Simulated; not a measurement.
CaRu3F8

Input file:

```
crystal:
  lattice:
    - [5.4963752972, 0.0, 0.0]
    - [0.0, 5.4963752972, 0.0]
    - [0.0, 0.0, 5.4963752972]
  atoms:
    - { symbol: Ca, position: [0.5, 0.5, 0.5] }
    - { symbol: Ru, position: [0.5, 0.0, 0.0], spin: 3.35 }
    - { symbol: Ru, position: [0.0, 0.5, 0.0], spin: 3.35 }
    - { symbol: Ru, position: [0.0, 0.0, 0.5], spin: 3.35 }
    - { symbol: F, position: [0.7510637218, 0.2489362782, 0.2489362782], spin: 0.16 }
    - { symbol: F, position: [0.2489362782, 0.7510637218, 0.2489362782], spin: 0.16 }
    - { symbol: F, position: [0.2489362782, 0.2489362782, 0.7510637218], spin: 0.16 }
    - { symbol: F, position: [0.7510637218, 0.7510637218, 0.7510637218], spin: 0.16 }
    - { symbol: F, position: [0.2489362782, 0.7510637218, 0.7510637218], spin: 0.16 }
    - { symbol: F, position: [0.7510637218, 0.2489362782, 0.7510637218], spin: 0.16 }
    - { symbol: F, position: [0.7510637218, 0.7510637218, 0.2489362782], spin: 0.16 }
    - { symbol: F, position: [0.2489362782, 0.2489362782, 0.2489362782], spin: 0.16 }
basis:
  ecutwfc: 420
kpoints:
  mp_grid: { grid: [8, 8, 8] }
hamiltonian:
  xc: pbe
scf:
  occupations: { method: gaussian, width: 0.1 }
output:
  forces: true
  stress: true
  eigenvalues: true
  populations: true
  write_density: true
  write_potential: true
  elf: true
  volumetric_format: npy
magnetization:
  spin_polarized: true
relax:
  adjacent_minimum: "off"
  f_tol: 0.01
  max_steps: 80
  cell: { stress_tol: 0.05 }
```

Launched as:

```sh
dft run input.yaml --threads 1 --pin off --max-ram 2560MiB --backend cpu --events-out ev --progress --plain --runs-dir out
```

Below, planes, directions and counts refer to the conventional cell (a = 5.50 Å, b = 5.50 Å, c = 5.50 Å, α = 90.00°, β = 90.00°, γ = 90.00°).

Space group Pm-3m; a structure generated by program, which may or may not match a known phase; the SCF solution may not be the lowest one; the program warned that another magnetic order may lie lower; spin-polarised.

The calculation used DFT PBE, scalar-relativistic, plane waves, PAW.

The density is the valence pseudo-density of a PAW calculation; it isn't the true density close to the nuclei.

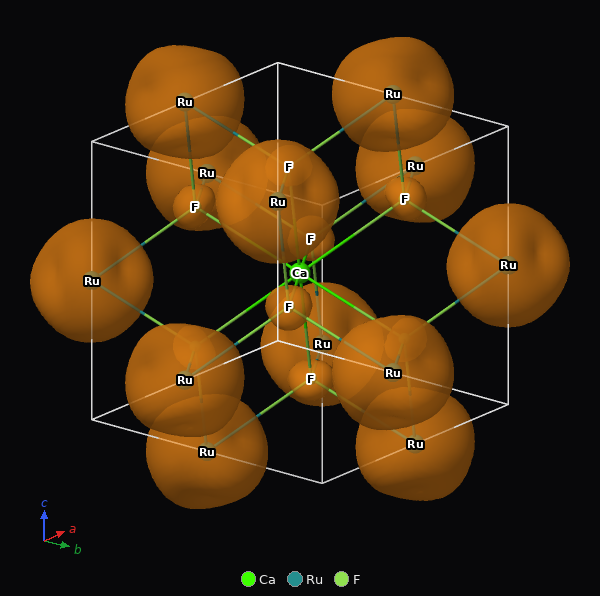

Figure 1. Isosurface of the magnetisation density (up minus down) at +0.15 e/Å³ (orange), seen at an oblique angle. Sticks mark near contacts.

**Which atoms carry the moments, and with what signs?**

The largest spin moments sit on Ru: +3.0 μB (×3) in one cell of 12 atoms, with smaller moments on other sites: F (up to +0.15 μB): parallel main moments (a ferromagnetic arrangement) in this solution. The cell of the calculation (12 atoms) carries 12.0 μB of net spin moment.

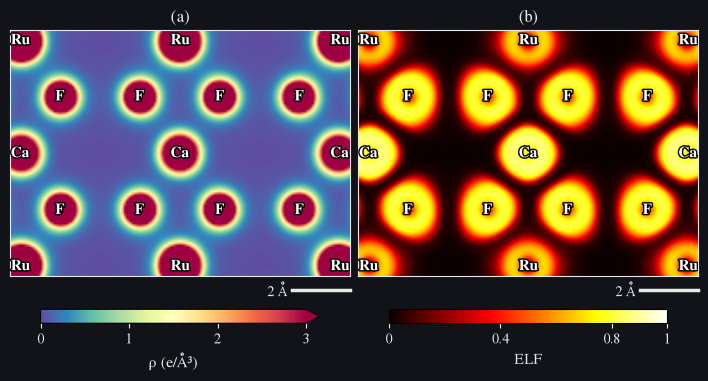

Figure 2. (a) valence charge density (pseudo); (b) ELF on the (11̄0) plane of the conventional cell.

**Read the bonding off the picture.**

The section cuts through Ca, Ru and F sites. Ru–F (2.38 Å): ρ is about 0.31 e/Å³ halfway; the ELF is about 0.10 at the midpoint (no localised pair shows between them). Ca–F (2.39 Å): the density is about 0.21 e/Å³ at the midpoint; the ELF is about 0.05 at the midpoint; no localised pair shows between them. Between the atoms the lowest density in this plane is 0.006 e/Å³. The features right at Ca and Ru lie inside the PAW spheres, where the map follows smoothed inner orbitals and isn't to be read closely.

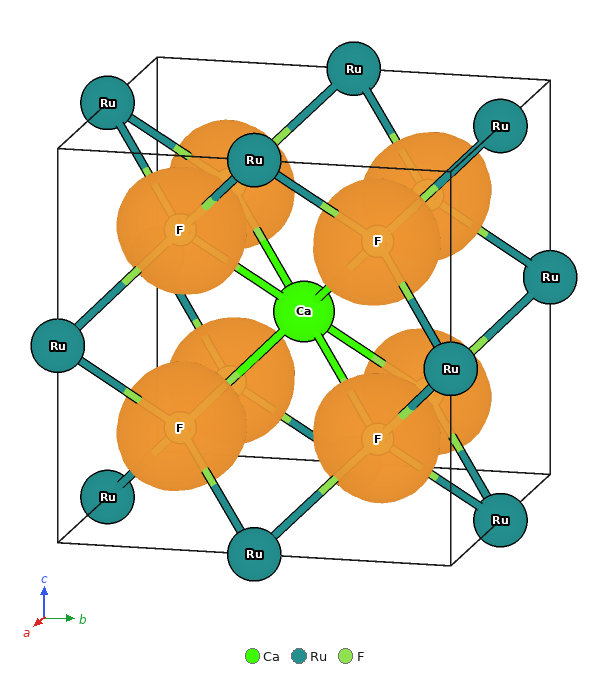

Figure 3. Isosurface of the ELF at 0.6 (orange), seen slightly off an axis. Core shells and regions of very low density are left out. Sticks mark near contacts.

**Identify the bonds, lone pairs and shells in this picture.**

At this value the surface marks out eight regions wrapped around F (the valence shell of each), counted in one cell of 12 atoms. Any copies at cell faces, edges or corners count once.

Time and hardware: the PBE cell relaxation behind this (12 atoms in its input) took 5.9 min of wall time on one thread of AMD EPYC (Zen 3), with a peak memory of 0.92 GiB. The host was shared with other jobs. The program was a development build.
